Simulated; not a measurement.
# Does disorder add resistance in series? Au(111) layers with 75 % Ti

Two lengths of the disordered region are known. What area resistance does the third give?

**Method.** Plane waves with PAW datasets at their recommended cutoffs (420 eV for most), Fermi-Dirac smearing; ballistic transmission by layer matching. The area resistance is RA = A (h/2e²)(1/T − 1/N), with T the zone-mean transmission per spin and N the lead's channels, both averaged over a few energies near the Fermi level; for magnets each spin is taken apart, with h/e², and the two conduct in parallel. Lateral cell 2x2, PBE, a fresh random draw for each length.

Results; the value marked ? is to be predicted:

| length (Å) | channels N | RA (fΩ m²) |
| --- | --- | --- |
| 9.42 | 3.210 | 3.13 |
| 18.8 | 3.210 | 3.60 |
| 28.3 | 3.210 | ? |

**Fit on the rows shown.**

Ohm's law makes RA linear in the length: the slope is (3.60 − 3.13)/(18.8 − 9.42) = 0.0502 fΩ m² per Å, or 50 µΩ cm. Then 3.60 + 0.0502 × 9.42. Predicted: 4.07 fΩ m².

Check against the run:

5.95 fΩ m², so the prediction is 32 % too low. The three lengths together give 150 µΩ cm. Single draws scatter; these runs don't part the causes of the miss, and leave the question open.

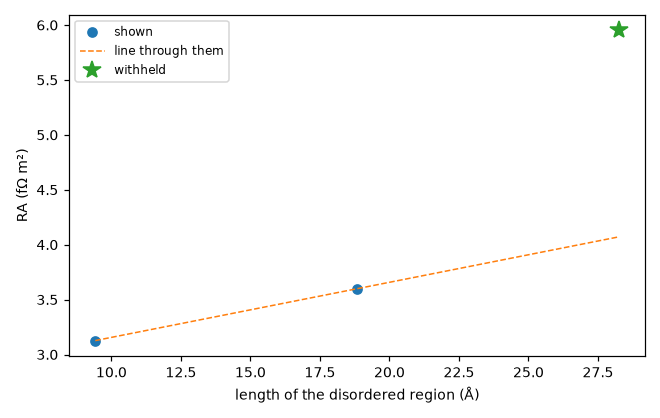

Area resistance against length.

Caveats: The scatterers repeat sideways with the small cell. The slope is a raw one; a model of isotropic scattering puts it 1.00 times the bulk value over these lengths. Atoms sit unrelaxed on the host's lattice, and the pair may not mix at random in practice. Spin-orbit coupling is left out, which matters for Au.

Measured cost of this study's runs, whether or not they are used above (SCF and transmission, PBE, k-mesh 5×5×1, cutoff 420 eV), all on 4 threads of Intel Xeon Platinum 8488C (Sapphire Rapids), shared host:

| formula | atoms | wall time |
| --- | --- | --- |
| Ti3Au7 | 40 | 8.7 min |
| Ti3Au4 | 56 | 14 min |
| TiAu | 72 | 25 min |
